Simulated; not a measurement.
# Se on Cu(110): the work function

The potential energy of an electron, averaged over planes parallel to the surface, for a clean slab of Cu(110) and one with Se on its upper face (PBE). Zero is each slab's Fermi level.

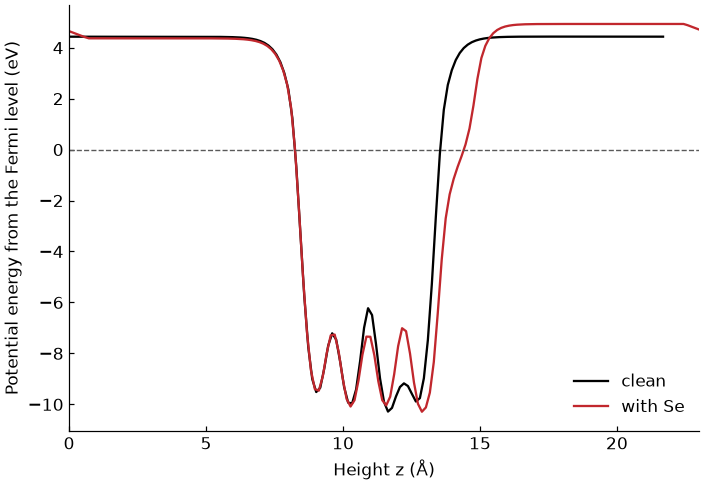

There is one Se atom to 18.4 Å² of surface. Se raises the work function of the covered face from 4.43 to 4.93 eV; the bare lower face of the same slab stays at 4.37 eV. A rise means that the layer carries a dipole with its negative end outwards, of 0.05 e Å for each adsorbate. The slopes at the cell's edges are the counter-step of the dipole correction.

Values given without a source come from calculations.

What the underlying runs cost (PBE, cutoff 420 eV), all on 4 threads of AMD EPYC 7571, shared host:

| run | formula | atoms | k-mesh | wall time |
| --- | --- | --- | --- | --- |
| relaxation of atoms | Cu | 4 | 12×12×1 | 94 s |
| relaxation of atoms and DOS | Cu8Se | 18 | 6×6×1 | 19 min |
